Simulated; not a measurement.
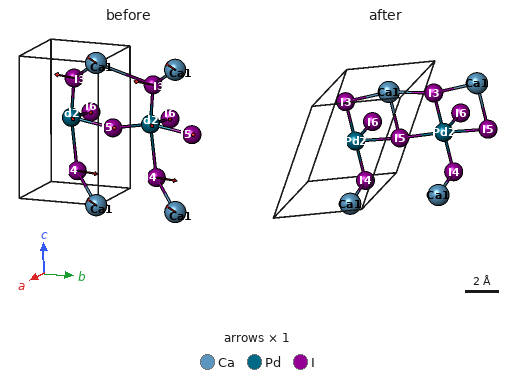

The structure of a crystal of CaPdI₄ (built on the RbAlF4-123 type type) before (left) and after (right) a relaxation, at one scale. The red arrows give the displacements (the part carried along by the change of the cell is left out), at their true length.

The picture is a ball-and-stick view of the cell of the calculation, repeated 1 × 2 × 1 with one cell outlined, seen slightly off an axis.

Case: shaken.

Method: DFT, PBEsol, plane waves, PAW.

Input file:
```yaml
crystal:
  lattice:
    - [5.1658688039, 0.0086017908, 0.0072465393]
    - [0.0086017908, 5.2274916304, 0.0055683587]
    - [0.012478287, 0.0095885188, 8.919570697]
  atoms:
    - { symbol: Ca, position: [-0.012650128, -0.0330377207, -0.0033726535] }
    - { symbol: Pd, position: [0.543138108, 0.4761305073, 0.5382224234] }
    - { symbol: I, position: [0.5411327589, 0.5093839252, 0.815697043] }
    - { symbol: I, position: [0.4862452766, 0.5262388774, 0.1581002679] }
    - { symbol: I, position: [0.5115537575, -0.0122859031, 0.4848540984] }
    - { symbol: I, position: [0.0080571085, 0.5079861011, 0.513680772] }
kpoints:
  mp_grid: { grid: [4, 4, 2] }
hamiltonian:
  xc: pbesol
scf:
  occupations: { method: fermi_dirac, width: 0.05 }
relax:
  f_tol: 0.01
  cell: {}
  max_steps: 120
output:
  write_density: true
  write_potential: true
  elf: true
  volumetric_format: npy
```

Command:
```bash
dft run input.yaml --threads 2 --pin off --max-ram 2211MiB --backend cpu --events-out ev --progress --plain --runs-dir out
```

**Summarise the run.**

Over 34 accepted moves (40 points after the start) the energy falls by 3.453 eV per cell of the calculation. Largest force component: 2.6 eV/Å at the start, 0.0042 eV/Å at the end. Pressure: 1.75 GPa at the start and 0.00 GPa at the end. The line search rejected the trial steps at points 12, 22, 26, 30 of the run, counted from 0. The SCF was repeated twice at an unchanged geometry on a basis and grid sized afresh for the cell, which shifted the energy by 93.5 meV per cell of the calculation at most. The largest move relative to the cell is that of Ca1, 1.53 Å along [−1 −1 0]. By element the largest moves are Ca 1.53 Å, I 1.49 Å, Pd 0.38 Å. The volume changes by −12.9 %, with a 5.166 → 5.967 Å (+15.5 %), b 5.228 → 5.964 Å (+14.1 %), c 8.920 → 7.248 Å (−18.7 %), α 89.9° → 66.1°, β 89.8° → 114.7°, γ 89.8° → 89.9°. Among the contacts that change: Ca1–I3 4.057 → 6.729 Å, Ca1–I6 5.195 → 3.022 Å, Ca1–I5 5.191 → 3.022 Å, I3–I4 3.068 → 4.270 Å. New near contacts form, among them: Ca1–I5 (5.19 → 3.02 Å), Ca1–I6 (5.20 → 3.02 Å). Among the angles between lasting bonds that change: I4–Ca1–I4 87.2° → 167.1°, Ca1–I4–Ca1 87.2° → 167.1°, Ca1–I3–Pd2 118.7° → 96.4°. The space group (tolerance 0.01 Å) goes from P1 (No. 1) to C2 (No. 5).

The PBEsol relaxation behind this (6 atoms in its input) needed 12 min of wall time on 2 threads of AMD EPYC (Zen 3), with a peak memory of 0.63 GiB. The host was shared, and the program was a development build.
